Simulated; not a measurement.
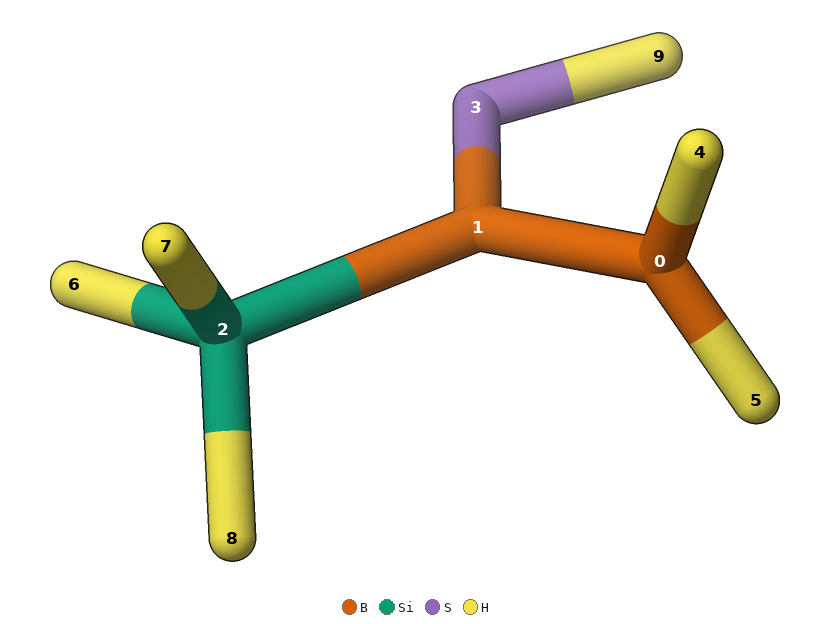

The structure as it stands in the input. Atoms are numbered from 0, in the order of the input.

Input:

```yaml
crystal:
  periodic: [false, false, false]
  atoms:
    - {symbol: B, position_ang: [-1.193112, 1.024124, -0.551116]}
    - {symbol: B, position_ang: [0.220091, 0.226363, -0.347905]}
    - {symbol: Si, position_ang: [0.358609, -1.179564, 1.102795]}
    - {symbol: S, position_ang: [1.707119, 0.450045, -1.278927]}
    - {symbol: H, position_ang: [-2.054120, 0.603140, -1.271975]}
    - {symbol: H, position_ang: [-1.439967, 2.029935, 0.053365]}
    - {symbol: H, position_ang: [1.711092, -1.801564, 1.138755]}
    - {symbol: H, position_ang: [-0.650375, -2.250392, 0.873608]}
    - {symbol: H, position_ang: [0.081439, -0.568460, 2.432128]}
    - {symbol: H, position_ang: [1.342326, 1.415173, -2.147730]}
basis:
  gaussian: {orbitals: "6-31G*"}
hamiltonian: {xc: {name: BLYP}, dispersion: d3bjatm}
md: {timestep: 1 fs, n_steps: 20, ensemble: nve, temperature: 500, initial_velocities: maxwell_boltzmann, seed: 938}
```

It was started with:

```sh
dft run in.yaml --threads 2 --pin off --events-out ev --progress --plain --max-ram 4352MiB
```

Output (its end):

```
mean field -20159.95689719 eV, -740.8647510622 hartree, gradient 2.0e-5 eV, S^2 0.000000; 1 other end points of the search recorded, 0 dependent functions left out
the calculation of the forces begins
reference -20159.95727134 eV, -740.8647648117 hartree; 23, 23 occupied and 57, 57 virtual orbitals, 970 factors
md step    20: t =    20.00 fs  T =   281.3 K  F+E_penalty+E_count = -20160.44961840 eV  E_kin = 0.290852 eV  conserved = -20160.15876619 eV  (27 SCF iters, 3 dispersion substeps)
Total energy: -20160.44999255 eV, -740.8828719823 hartree
Atom 0 at    -1.218679     1.051009    -0.539682 Å, force    -1.451228     0.157594    -0.924754 eV/Å
Atom 1 at     0.107004     0.144785    -0.411887 Å, force     1.669841    -0.068804    -0.322042 eV/Å
Atom 2 at     0.357132    -1.179765     1.114307 Å, force    -0.489885    -0.259393    -0.055315 eV/Å
Atom 3 at     1.748332     0.453778    -1.285168 Å, force    -1.341952     0.354190     0.326691 eV/Å
Atom 4 at    -2.028606     1.009930    -1.511318 Å, force     0.720730    -0.033229     0.878474 eV/Å
Atom 5 at    -1.570210     1.745525     0.381309 Å, force     0.102788     0.186199    -0.074700 eV/Å
Atom 6 at     1.721901    -1.705953     1.073998 Å, force     0.600930    -0.354750    -0.063814 eV/Å
Atom 7 at    -0.591140    -2.361960     1.242330 Å, force     0.124664     0.384714    -0.082259 eV/Å
Atom 8 at     0.296344    -0.358419     2.357366 Å, force    -0.162077     0.065997     0.158548 eV/Å
Atom 9 at     1.379392     1.572131    -2.024270 Å, force     0.226190    -0.432518     0.159170 eV/Å
Dipole moment:    -0.055999     0.153327    -0.146707 e Å
```

The run converged.

Time and hardware: the run behind this (10 atoms in its input) took 32 s of wall time on 2 threads of Arm Neoverse V1. The host was shared with other jobs. The program was a development build.
